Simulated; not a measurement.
# What Ag3TeF (built on the sites of a database entry of Ag3SI) distorts into

Wanted: the energy along a soft mode of Ag3TeF (built on the sites of a database entry of Ag3SI) and the structure at the end.

Method: DFT PBE, scalar-relativistic, plane waves, norm-conserving pseudopotentials.

The structure was built from a prototype and need not be the compound's stable phase.

## Step 1: Set-up

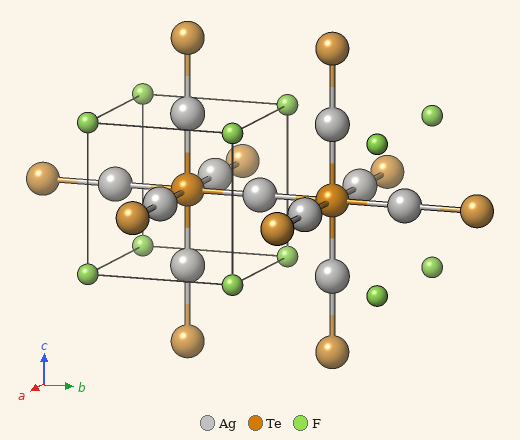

Start, viewed slightly off an axis; silver light grey, tellurium orange, fluorine green. 1×2×1 cells are drawn. Some periodic images of atoms are drawn too.

## Step 2: Zone-centre response

The cell comes from relaxations at this level that are not shown. The zone centre is the only wavevector solved here; it holds the modes that light can see, as far as symmetry allows. The response to a homogeneous field gives the Born charges and the dielectric tensor, and its change with displacement the Raman tensors.

The input, input.yaml:

```yaml
crystal:
  lattice:
    - [5.2749394314, 0.0, 0.0]
    - [0.0, 5.2749394314, 0.0]
    - [0.0, 0.0, 5.2749394314]
  atoms:
    - { symbol: Ag, position: [0.5, 0.5, 0.0] }
    - { symbol: Ag, position: [0.0, 0.5, 0.5] }
    - { symbol: Ag, position: [0.5, 0.0, 0.5] }
    - { symbol: Te, position: [0.5, 0.5, 0.5] }
    - { symbol: F, position: [0.0, 0.0, 0.0] }
kpoints:
  mp_grid: { grid: [6, 6, 6] }
hamiltonian:
  xc: pbe
  pseudopotentials: { kind: nc }
scf:
  occupations: { method: fixed }
output:
  eigenvalues: true
phonons:
  method: dfpt
  dielectric: true
  rigid_motions: translations
  raman: true
```

The run is started by

```bash
$ dft run input.yaml --threads 8 --pin off --max-ram 14336MiB --backend cpu --events-out ev --progress --plain --runs-dir out
```

Numbers of over 12 decimals in the logs are rounded to 6 here.

The program printed:

```text
Engine: dft, x86_64-unknown-linux-gnu
Pseudopotentials: kind: nc
Pseudopotential: Ag, nc, valence charge 19, recommended cutoff 960 eV (normal), Ag.nc.paw
Pseudopotential: Te, nc, valence charge 16, recommended cutoff 1120 eV (normal), Te.nc.paw
Pseudopotential: F, nc, valence charge 7, recommended cutoff 1320 eV (normal), F.nc.paw
Functional definition: PBE
  parameter kappa = 0.804
  parameter beta = 0.066725
  exchange = pbe_x(kappa = kappa, mu = beta*pi^2/3)
  correlation = pbe_c(beta = beta)
Crystal: 5 atoms, lattice volume = 146.775 Å³
Basis set: ecut = 1320 eV, 15967 PW (Γ), exchange–correlation on 128×128×128 points (8 copies of the dense FFT grid, shifted against one another)
Bands: 48, of which v1, the nominal top of the filled ones, is band 40 counted from 1 (39 counted from 0)
Symmetry: 48 space group operations
k-points: 80 of 216 (irreducible under 2 space group operations, time reversal used)
Non-local potential: Ag, projectors of the file, l = 0: 2, l = 1: 2, l = 2: 2, l = 3: 1
Non-local potential: Te, projectors of the file, l = 0: 3, l = 1: 3, l = 2: 2, l = 3: 2
Non-local potential: F, projectors of the file, l = 0: 2, l = 1: 2, l = 2: 1
Initial density: superposition of atomic densities (chi_scale 0.1, normalization cell), built separately for each of the 2 bonded fragments (scf.initial_density.interfragment_charge_transfer: auto; true builds it for the cell as a whole; a typed value also counts as a typed key of the start: scf.initial_density.chi_scale says what that changes, if anything)
Initial wavefunctions: pseudopotential atomic-orbital guess
Functional: x = pbe(κ = 0.804, μ = 0.219515), c = pbe(β = 0.066725)
SCF iter   1: F=—  HF=-16292.987783 eV  |F-HF|=—  |Δ(HF+E_count)|=         —  Δρ=6.75e-2  dr2=9.18e0  ethr=3.10e-3  ⟨swp⟩=6.7  Hψ=15425  notcnv=0  defer=437
preconditioner: auto → Resta (q_TF=auto, 2.466 Å⁻¹)  ε∞=5.9  [insulator: Δε(μ)=1.820 eV  Ē_g=9.353 eV  n_scr=32 (ndim 8)  ℏωp=20.8 eV  f_vac=0.250  ε∞_Penn≈5.9]
SCF iter   2: F=—  HF=-16290.340453 eV  |F-HF|=—  |Δ(HF+E_count)|=    2.65e0  Δρ=2.58e-2  dr2=1.58e0  ethr=3.10e-3  ⟨swp⟩=3.4  Hψ=6787  notcnv=0  defer=464
SCF iter   3: F=—  HF=-16289.858477 eV  |F-HF|=—  |Δ(HF+E_count)|=   4.82e-1  Δρ=1.30e-2  dr2=6.19e-1  ethr=1.98e-3  ⟨swp⟩=2.8  Hψ=4882  notcnv=0  defer=460
SCF iter   4: F=—  HF=-16289.633234 eV  |F-HF|=—  |Δ(HF+E_count)|=   2.25e-1  Δρ=8.14e-3  dr2=9.74e-2  ethr=7.74e-4  ⟨swp⟩=3.6  Hψ=5350  notcnv=0  defer=470
SCF iter   5: F=—  HF=-16289.655934 eV  |F-HF|=—  |Δ(HF+E_count)|=   2.27e-2  Δρ=8.05e-3  dr2=1.17e-1  ethr=1.22e-4  ⟨swp⟩=3.2  Hψ=7049  notcnv=0  defer=472
SCF iter   6: F=—  HF=-16289.640775 eV  |F-HF|=—  |Δ(HF+E_count)|=   1.52e-2  Δρ=4.89e-3  dr2=4.60e-2  ethr=1.22e-4  ⟨swp⟩=1.5  Hψ=4474  notcnv=0  defer=471
SCF iter   7: F=—  HF=-16289.632669 eV  |F-HF|=—  |Δ(HF+E_count)|=   8.11e-3  Δρ=1.01e-3  dr2=2.42e-3  ethr=5.75e-5  ⟨swp⟩=2.1  Hψ=4207  notcnv=0  defer=470
SCF iter   8: F=—  HF=-16289.632473 eV  |F-HF|=—  |Δ(HF+E_count)|=   1.95e-4  Δρ=2.14e-4  dr2=4.39e-5  ethr=3.03e-6  ⟨swp⟩=2.0  Hψ=6291  notcnv=0  defer=473
SCF iter   9: F=—  HF=-16289.633392 eV  |F-HF|=—  |Δ(HF+E_count)|=   9.18e-4  Δρ=1.17e-4  dr2=2.57e-5  ethr=5.49e-8  ⟨swp⟩=3.0  Hψ=7227  notcnv=0  defer=470
SCF iter  10: F=—  HF=-16289.633388 eV  |F-HF|=—  |Δ(HF+E_count)|=   3.66e-6  Δρ=4.84e-5  dr2=5.32e-6  ethr=3.22e-8  ⟨swp⟩=2.3  Hψ=4869  notcnv=0  defer=468
[...]
SCF iter  14: F=—  HF=-16289.633387 eV  |F-HF|=—  |Δ(HF+E_count)|=  3.17e-10  Δρ=4.83e-7  dr2=2.50e-10  ethr=2.08e-12  ⟨swp⟩=3.0  Hψ=8364  notcnv=0  defer=468
SCF iter  15: F=-16289.633387 eV  HF=-16289.633387 eV  |F-HF|=3.64e-11  |Δ(HF+E_count)|=  2.55e-11  Δρ=2.37e-7  dr2=5.55e-11  ethr=1.00e-12  ⟨swp⟩=25.3  Hψ=36939  notcnv=0
SCF 1 converged in 15 iterations: F = -16289.633387 eV  dr2 = 5.55e-11
DFPT response loops at Γ: preconditioner auto → none (the input reference at scf.mixing.eps_inf says where Resta's filter doesn't serve); β = 0.50; Broyden in place of MSR1
── the response to a field inside a basis, on 8×8×8 k-points: an SCF that follows is theirs, and a resumed run solves both again ──
Bands: 41, of which v1, the nominal top of the filled ones, is band 40 counted from 1 (39 counted from 0)
k-points: 20
Initial density: handed on by an earlier stage of this run
Initial wavefunctions: pseudopotential atomic-orbital guess (no wavefunctions were taken with the density)
Eigensolver: Dense (20 Hₖ)
SCF iter   1: F=—  HF=-16289.392227 eV  |F-HF|=—  |Δ(HF+E_count)|=         —  Δρ=5.83e-4  dr2=1.14e-4  ethr=1.00e-1
preconditioner: auto → Resta (q_TF=auto, 2.466 Å⁻¹)  ε∞=12.1  [insulator: Δε(μ)=1.431 eV  Ē_g=6.242 eV  n_scr=32 (ndim 8)  ℏωp=20.8 eV  f_vac=0.265  ε∞_Penn≈12.1]
SCF iter   2: F=—  HF=-16289.392235 eV  |F-HF|=—  |Δ(HF+E_count)|=   7.64e-6  Δρ=2.76e-4  dr2=3.43e-5  ethr=1.43e-7
SCF iter   3: F=—  HF=-16289.392244 eV  |F-HF|=—  |Δ(HF+E_count)|=   8.93e-6  Δρ=1.36e-4  dr2=1.60e-5  ethr=4.29e-8
SCF iter   4: F=—  HF=-16289.392242 eV  |F-HF|=—  |Δ(HF+E_count)|=   2.07e-6  Δρ=3.06e-5  dr2=1.51e-6  ethr=2.00e-8
SCF iter   5: F=—  HF=-16289.392242 eV  |F-HF|=—  |Δ(HF+E_count)|=   1.46e-7  Δρ=8.86e-6  dr2=2.23e-7  ethr=1.89e-9
SCF iter   6: F=—  HF=-16289.392242 eV  |F-HF|=—  |Δ(HF+E_count)|=   4.47e-8  Δρ=3.43e-6  dr2=3.33e-8  ethr=2.78e-10
SCF iter   7: F=—  HF=-16289.392242 eV  |F-HF|=—  |Δ(HF+E_count)|=   3.98e-8  Δρ=8.39e-7  dr2=1.87e-9  ethr=4.16e-11
SCF iter   8: F=-16289.392242 eV  HF=-16289.392242 eV  |F-HF|=1.76e-10  |Δ(HF+E_count)|=   3.66e-9  Δρ=2.22e-7  dr2=9.27e-11  ethr=2.33e-12
SCF 1 converged in 8 iterations: F = -16289.392242 eV  dr2 = 9.27e-11
DFPT response loops at Γ: mixed as the last ones told, above
DFPT response loops at Γ: mixed as the last ones told, above
WARN: field response: ε∞ stands inside a basis, on 8×8×8 points; the force constants stand on the 6×6×6 k-mesh, whose period is 13.61 times the interband length at k = (0.0000, -0.5000, -0.5000), direct gap 1.700 eV, under 14: take them and everything formed from them as unconverged, and compare with a denser kpoints.mp_grid
SCF converged after 15 iterations
Free energy (F): -16289.633387 eV
Harris-Foulkes:  -16289.633387 eV  (|F-HF|=3.64e-11)
Internal energy: -16289.633387 eV  (E = F + TS)
E sigma→0 (E₀):  -16289.633387 eV
Fermi energy:    5.629035 eV
--- Per-component energies (eV) ---
  E_band       = -1626.864649
  E_kinetic    = 6474.987214
  E_local      = -16470.575206  (includes V_loc(G=0)·N_el)
  E_nonlocal   = -1110.259457
  E_hartree    = 5830.307824
  E_xc         = -2798.180145
  E_vxc        = -2181.633448  (∫ρ·V_xc dr)
  E_ewald      = -8215.913616
  E_smearing   = -0.000000  (= −TS)
  E_closure    = -0.000000  (closes the sum)
  Σ components = -16289.633387   (vs F -16289.633387, Δ=0.00e0)
--- Band table (eV; the first three rows and the last of 80) ---
  k-point 0: bands = [... 36 lower, 2.8354, 5.4806, 5.4806, 5.4806, 6.8343, 7.6223, 7.6223, 12.4534, ... 4 higher]
  k-point 1: bands = [... 36 lower, 3.2048, 5.4159, 5.4847, 5.4847, 7.1298, 7.6600, 8.1607, 12.1235, ... 4 higher]
  k-point 2: bands = [... 36 lower, 3.6461, 5.3136, 5.4886, 5.4886, 7.2969, 7.7438, 9.8352, 11.4084, ... 4 higher]
  k-point 79: bands = [... 36 lower, 4.6043, 5.2635, 5.2635, 5.2635, 8.5838, 8.5838, 8.5838, 12.4750, ... 4 higher]
--- Phonons (Γ-DFPT): 4 representative perturbations + reference, on 80 of 216 k-points (Σ response iterations 17) ---
  k mesh reduced under 2 symmetry operations, with k and −k counted as one. Each operation leaves every solved perturbation unchanged. A smaller set is not considered because the run solves the response to a homogeneous field
  ASR residual: 1.101e-3 → 0.000e0 eV/Å²; symmetrization residual: 1.188e-5 eV/Å²
  ASR residual per site (eV/Å²): 1.10e-3 1.10e-3 1.10e-3 1.83e-4 3.38e-4
  Γ frequencies (cm⁻¹): -116.56 -116.56 -116.56 -57.09 -57.09 -57.09 -52.53 -52.53 -52.53 0.00 0.00 0.00 217.84 217.84 217.84
  ε∞ (high-frequency dielectric tensor):
        5.592934     0.000000     0.000000
        0.000000     5.592934     0.000000
        0.000000     0.000000     5.592934
  softest optical mode at Γ: -116.56 cm⁻¹; the repairs (sum rule, projections) moved no ω² at Γ by more than (2.72 cm⁻¹)²
  Born effective charges Z* (e; rows j = field, columns β = displacement):
    site 0:
         0.64713    0.00000    0.00000
        -0.00000    0.64713   -0.00000
        -0.00000    0.00000    0.99149
    site 1:
         0.99149    0.00000    0.00000
         0.00000    0.64713    0.00000
        -0.00000    0.00000    0.64713
    site 2:
         0.64713   -0.00000    0.00000
        -0.00000    0.99149    0.00000
        -0.00000    0.00000    0.64713
    site 3:
        -0.57343    0.00000    0.00000
         0.00000   -0.57343    0.00000
         0.00000    0.00000   -0.57343
    site 4:
        -1.71231   -0.00000    0.00000
        -0.00000   -1.71231    0.00000
        -0.00000    0.00000   -1.71231
  Z* charge neutrality: 3.072e-3 e pre-enforcement
  solved inside a basis spanned on kpoints, on 8×8×8 k-points transformed towards the longest dipole: ε∞ is read to err by 3.0e-2, Z* by 2.8e-2 e (field_mesh: kpoints solves on kpoints); Z* is corrected for what the basis lacks
  Raman tensors (in the event stream and the table raman_tensors.tsv): an entry may err by 6.6e-2 Å², one of the second-order susceptibility by 9.5e-18 pm/V (basis, points and sum rule); their sum over the sites missed zero by 7.205e-19 Å² ahead of its enforcement
  optical modes at Γ without the LO–TO term, one row a degenerate level:
      ω (cm⁻¹)  modes    IR ((D/Å)²/amu)  static Raman (Å⁴/amu)  depolarisation
       -116.56      3            10.6475                 0.0000               —
        -57.09      3             0.0000                 0.0000               —
        -52.53      3             0.7298                 0.0000               —
        217.84      3             0.6507                 0.0000               —
  optical modes at Γ + LO–TO along q̂ = [1.0000, 0.0000, 0.0000]:
      ω (cm⁻¹)  modes    IR ((D/Å)²/amu)  static Raman (Å⁴/amu)  depolarisation
       -116.56      2             7.0983                 0.0000               —
        -77.16      1             1.7459                 0.0000               —
        -57.09      3             0.0000                 0.0000               —
        -52.53      2             0.4865                 0.0000               —
        -25.41      1             1.9553                 0.0000               —
        217.84      2             0.4338                 0.0000               —
        219.38      1             0.3081                 0.0000               —
  optical modes at Γ + LO–TO along q̂ = [0.0000, 1.0000, 0.0000]:
      ω (cm⁻¹)  modes    IR ((D/Å)²/amu)  static Raman (Å⁴/amu)  depolarisation
       -116.56      2             7.0983                 0.0000               —
        -77.16      1             1.7459                 0.0000               —
        -57.09      3             0.0000                 0.0000               —
        -52.53      2             0.4865                 0.0000               —
        -25.41      1             1.9553                 0.0000               —
        217.84      2             0.4338                 0.0000               —
        219.38      1             0.3081                 0.0000               —
  optical modes at Γ + LO–TO along q̂ = [0.0000, 0.0000, 1.0000]:
      ω (cm⁻¹)  modes    IR ((D/Å)²/amu)  static Raman (Å⁴/amu)  depolarisation
       -116.56      2             7.0983                 0.0000               —
        -77.16      1             1.7459                 0.0000               —
        -57.09      3             0.0000                 0.0000               —
        -52.53      2             0.4865                 0.0000               —
        -25.41      1             1.9553                 0.0000               —
        217.84      2             0.4338                 0.0000               —
        219.38      1             0.3081                 0.0000               —
```

Elapsed: 5.3 min, on 8 threads of Intel Xeon 6975P-C (Granite Rapids), shared host; peak memory 9.6 GiB; 39 min of CPU time.

The column dr2 measures how far the density is from self-consistency, as an energy; F and HF (Harris–Foulkes) agree once it is small.

This step gave:

```yaml
gap_on_the_k_mesh: 1.205 eV
volume_per_atom: 29.36 Å³
sum_rule_residual_before_enforcement: 0.001101 eV/Å²
miss_of_the_charge_sum_rule: 0.003072 e
estimated_error_of_the_dielectric_tensor: 0.03030
estimated_error_of_the_born_charges: 0.02843 e
point_group: m-3m
highest_optical_mode_at_the_zone_centre_no_lo_to_term: 217.8 cm⁻¹
lowest_optical_zone_centre_mode: -116.6 cm⁻¹
mean_high_frequency_dielectric_constant: 5.593
largest_born_charge_third_of_the_trace: -1.712 e
top_of_the_zone_centre_spectrum_with_the_field: 219.4 cm⁻¹
```

Without the LO-TO term. Patterns of degenerate modes are one choice out of their space. Modes at Γ, with each element's share of the kinetic energy (negative means imaginary):

| mode | frequency (cm⁻¹) | symmetry | Ag % | Te % | F % |
| --- | --- | --- | --- | --- | --- |
| 1 | -116.6 | T1u | 16 | 1 | 83 |
| 2 | -116.6 | T1u | 16 | 1 | 83 |
| 3 | -116.6 | T1u | 16 | 1 | 83 |
| 4 | -57.1 | T2u | 100 | 0 | 0 |
| 5 | -57.1 | T2u | 100 | 0 | 0 |
| 6 | -57.1 | T2u | 100 | 0 | 0 |
| 7 | -52.5 | T1u | 59 | 28 | 13 |
| 8 | -52.5 | T1u | 59 | 28 | 13 |
| 9 | -52.5 | T1u | 59 | 28 | 13 |
| 10 | 0.0 | acoustic | 69 | 27 | 4 |
| 11 | 0.0 | acoustic | 69 | 27 | 4 |
| 12 | 0.0 | acoustic | 69 | 27 | 4 |
| 13 | 217.8 | T1u | 56 | 44 | 0 |
| 14 | 217.8 | T1u | 56 | 44 | 0 |
| 15 | 217.8 | T1u | 56 | 44 | 0 |

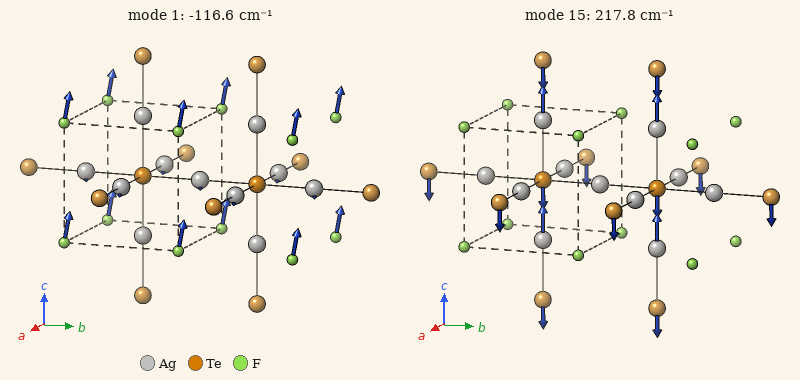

Displacement patterns of modes 1 and 15 at Γ; arrows are exaggerated. 1×2×1 cells are drawn. Some periodic images of atoms are drawn too.

Before it was imposed, the acoustic sum rule was missed by 0.0011 eV/Å² and the charge sum rule by 0.0031 e. Small misses are needed for a sound result but don't prove that mesh and cutoff are converged. The lowest optical mode is imaginary, 116.6i cm⁻¹, so the energy falls along it.

The log warns of the k mesh: “the force constants stand on the 6×6×6 k-mesh, whose period is 13.61 times the interband length at k = (0.0000, -0.5000, -0.5000), direct gap 1.700 eV, under 14: take them and everything formed from them as unconverged”.

## Step 3: The mode frozen in, largest atomic shift 0 Å

The mode followed lies at Γ with frequency 57.1i cm⁻¹ and is 3-fold degenerate, one of the unstable modes though not the softest. At small amplitude the distorted cell has space group no. 115 by a symmetry search on the positions. The undistorted cell that holds it gives the zero of energy on the same k mesh.

Changes to input.yaml since step 2:

```diff
@@ -17,9 +17,6 @@
 scf:
-  occupations: { method: fixed }
+  occupations: { method: gaussian, width: 0.02 }
 output:
+  forces: true
+  stress: true
   eigenvalues: true
-phonons:
-  method: dfpt
-  dielectric: true
-  rigid_motions: translations
-  raman: true
```

The program printed:

```text
[...]
Crystal: 5 atoms, lattice volume = 146.775 Å³
Basis set: ecut = 1320 eV, 15967 PW (Γ), exchange–correlation on 128×128×128 points (8 copies of the dense FFT grid, shifted against one another)
Bands: 48, of which v1, the nominal top of the filled ones, is band 40 counted from 1 (39 counted from 0)
Symmetry: 48 space group operations
[...]
k-points: 20 of 216
[...]
k-point 0: bands = [... 36 lower, 2.8354, 5.4809, 5.4809, 5.4809, 6.8343, 7.6223, 7.6223, 12.4534, ... 2 higher]
  k-point 1: bands = [... 36 lower, 3.2048, 5.4161, 5.4850, 5.4850, 7.1299, 7.6600, 8.1607, 12.1235, ... 2 higher]
  k-point 2: bands = [... 36 lower, 3.6461, 5.3139, 5.4889, 5.4889, 7.2970, 7.7438, 9.8352, 11.4084, ... 2 higher]
  k-point 19: bands = [... 36 lower, 4.6043, 5.2638, 5.2638, 5.2638, 8.5838, 8.5838, 8.5838, 12.4750, ... 2 higher]
[key lines of the parts left out:]
SCF converged after 11 iterations
Free energy (F): -16289.633387 eV
Fermi energy:    6.232067 eV
P = ⅓ Tr σ = -0.0000 GPa (-0.000 kbar)
```

The job ended after 4.1 s (8 threads; peak memory 1.9 GiB).

Numbers from this step:

```yaml
pressure: -1.12e-5 GPa
energy_from_the_undistorted_cell: 0 meV/atom
```

At this level the gap is 1.20 eV on the k-mesh of the self-consistent run, which can miss the band edges.

## Step 4: The mode frozen in, largest atomic shift 0.6 Å

The atoms are moved along the unstable eigenvector, the largest shift by 0.6 Å, with the cell fixed.

Changes to input.yaml since step 3:

```diff
@@ -6,4 +6,4 @@
   atoms:
-    - { symbol: Ag, position: [0.5, 0.5, 0.0] }
-    - { symbol: Ag, position: [0.0, 0.5, 0.5] }
+    - { symbol: Ag, position: [0.5, 0.3862546181, 0.0] }
+    - { symbol: Ag, position: [0.0, 0.6137453819, 0.5] }
     - { symbol: Ag, position: [0.5, 0.0, 0.5] }
```

The program printed:

```text
[...]
Crystal: 5 atoms, lattice volume = 146.775 Å³
Basis set: ecut = 1320 eV, 15967 PW (Γ), exchange–correlation on 128×128×128 points (8 copies of the dense FFT grid, shifted against one another)
Bands: 48, of which v1, the nominal top of the filled ones, is band 40 counted from 1 (39 counted from 0)
Symmetry: 8 space group operations
[...]
k-point 0: bands = [... 36 lower, 3.8091, 5.2585, 5.2585, 5.2727, 6.2913, 7.7011, 7.8206, 12.5085, ... 2 higher]
  k-point 1: bands = [... 36 lower, 3.9858, 5.1712, 5.2535, 5.2772, 6.5766, 7.8021, 8.4533, 11.8610, ... 2 higher]
  k-point 2: bands = [... 36 lower, 4.1367, 5.0958, 5.2352, 5.2581, 7.0243, 7.9115, 9.7121, 11.1646, ... 2 higher]
  k-point 39: bands = [... 36 lower, 4.4080, 5.0558, 5.0558, 5.0591, 8.3462, 8.3462, 9.1131, 12.2211, ... 2 higher]
[key lines of the parts left out:]
SCF converged after 11 iterations
Free energy (F): -16289.985176 eV
Fermi energy:    5.852581 eV
P = ⅓ Tr σ = -1.4542 GPa (-14.542 kbar)
```

Elapsed: 9.4 s, on 8 threads; peak memory 2.1 GiB.

This step gave:

* pressure: -1.454 GPa
* gap on the k-mesh: 0.8777 eV
* energy from the undistorted cell: -70.36 meV/atom

The energy, extrapolated to zero smearing, is -70.36 meV/atom against the undistorted cell.

The run ends at a pressure of -1.45 GPa, with forces up to 0.43 eV/Å.

## Step 5: Energy along the mode, all amplitudes (two of the runs are shown above)

An imaginary frequency means negative curvature, so the energy should fall and then rise again as anharmonic terms take over.

Numbers from this step:

```
depth at the lowest point sampled  : 70.36 meV/atom
largest atomic shift at that point : 0.6 Å
```

Table of energy from the parent by largest atomic shift:

| largest atomic shift (Å) | energy from the parent (meV/atom) |
| --- | --- |
| 0.000 | 0 |
| 0.040 | -0.413 |
| 0.080 | -1.65 |
| 0.140 | -4.99 |
| 0.220 | -12.0 |
| 0.320 | -24.4 |
| 0.450 | -44.6 |
| 0.600 | -70.4 |

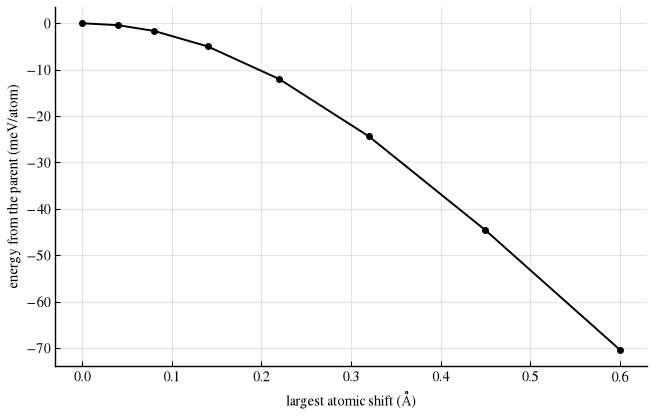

Energy from the parent, plotted against largest atomic shift.

Displacement at unit largest shift by atom:

```
atom  x (Å)  y (Å)  z (Å)  size
 Ag1   0.00  -1.00   0.00  1.00
 Ag2   0.00   1.00   0.00  1.00
 Ag3   0.00   0.00   0.00  0.00
 Te4   0.00   0.00   0.00  0.00
  F5   0.00   0.00   0.00  0.00
```

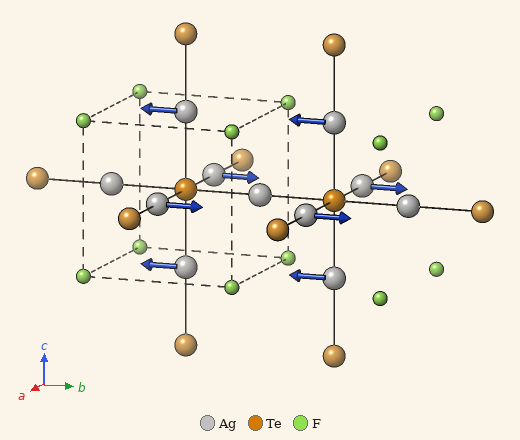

Displacement at unit largest shift as arrows, the longest 1 Å. 1×2×1 cells are drawn. Some periodic images of atoms are drawn too.

The lowest of the steps tried is the last one, at 0.6 Å, 70.4 meV/atom below the parent; the bottom of the well need not coincide with a step.

[end of part 1 of 3]

[Logs are printed without paths, hosts, clocks, repeated set-up lines and the standing remarks that a program may print on its own settings, such as how far it seeks lower states.]

[Hosts, paths, dates, database ids (printed as entryN), source tags and the programs' standing remarks are cut or masked in the printed files.]
